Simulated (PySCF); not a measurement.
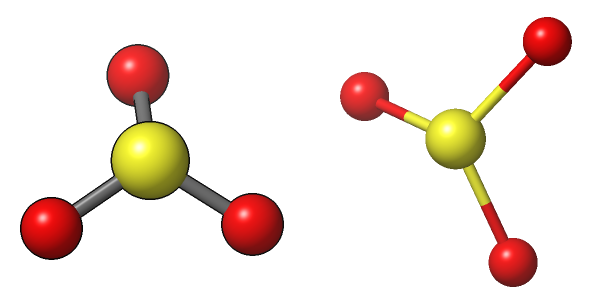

The same structure drawn twice, from different directions. Colours: sulfur yellow, oxygen red.

Charge −1, doublet. The geometry was computed by an optimisation with PBE0/def2-SVPD.

Describe the molecule.

Formula SO₃⁻. The point group is C3v. It is an open-shell species.

The parts below concern this one geometry. Atoms keep their numbers from picture to picture.

**Thermal motion**

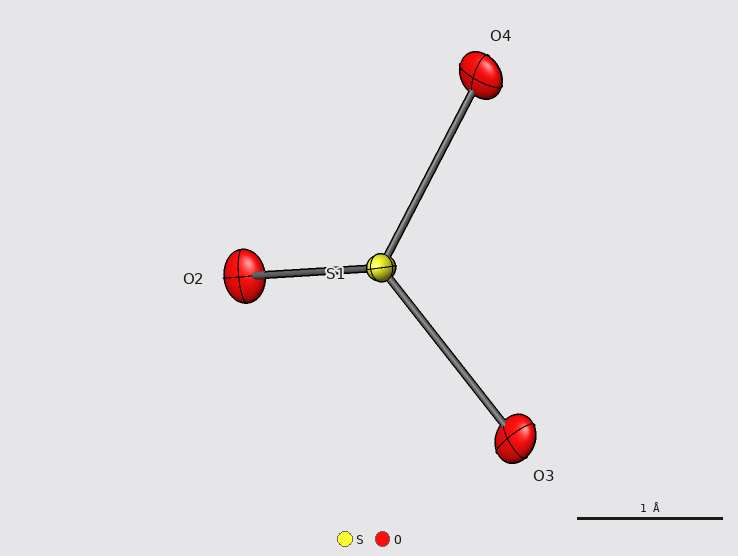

Displacement ellipsoids at the 50 % level, enlarged 3 times, from the internal vibrations of the free molecule (harmonic, no overall translation or rotation; no half-axis is drawn under 0.075 Å). Vibrations computed with UKS-based PBE0, S def2-SVPD, O def2-SVPD; non-relativistic; density fitting (PySCF 2.14.0). Temperature: 400 K.

> Which atom moves most?

O2, O3, O4, with U_eq = 0.0011 Å².

List U_eq and the three principal root-mean-square amplitudes for each kind of atom.

| atom | U_eq (Å²) | rms amplitudes (Å) |
| --- | --- | --- |
| S1 | 0.00053 | 0.021, 0.021, 0.026 |
| O2, O3, O4 | 0.0011 | 0.018, 0.035, 0.040 |

**Vibrations**

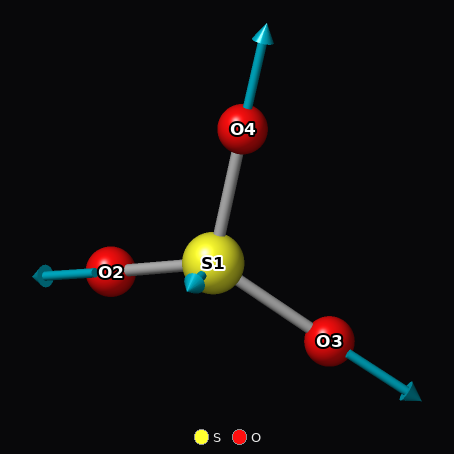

The arrows show one normal mode. Harmonic vibrations computed with UKS-based PBE0, S def2-SVPD, O def2-SVPD; non-relativistic; density fitting (PySCF 2.14.0) at a stationary point of the same level.

> Describe the motion.

Mostly in-phase stretching of 3 O–S bonds.

> Estimate its harmonic wavenumber.

955 cm⁻¹, symmetry a1 in C3v, infrared intensity 9.5 km/mol; it is mode 4 of 6 counted from the lowest.

**Spin distribution**

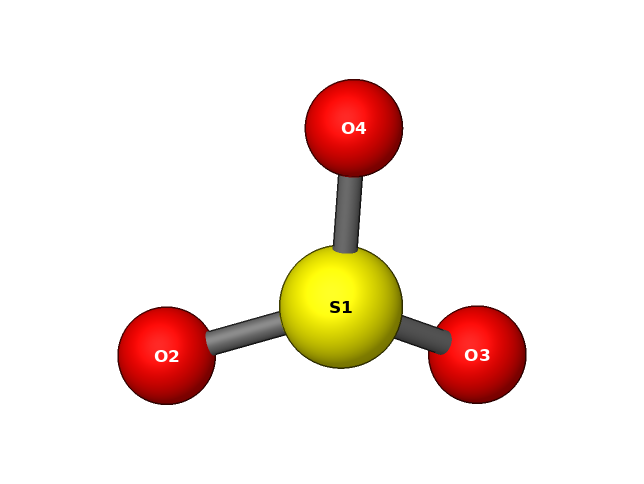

The questions are on Mulliken spin populations. Level of theory: UKS-based PBE0, S def2-SVPD, O def2-SVPD; non-relativistic; density fitting (PySCF 2.14.0).

List the Mulliken spin populations.

| atom | value (e) |
| --- | --- |
| S1 | 0.56 |
| O2 | 0.15 |
| O3 | 0.15 |
| O4 | 0.15 |

Mulliken values depend strongly on the basis set.

Time and hardware: the PySCF run behind this (4 atoms in its input) took 14 s of wall time on 4 threads (processor not recorded).
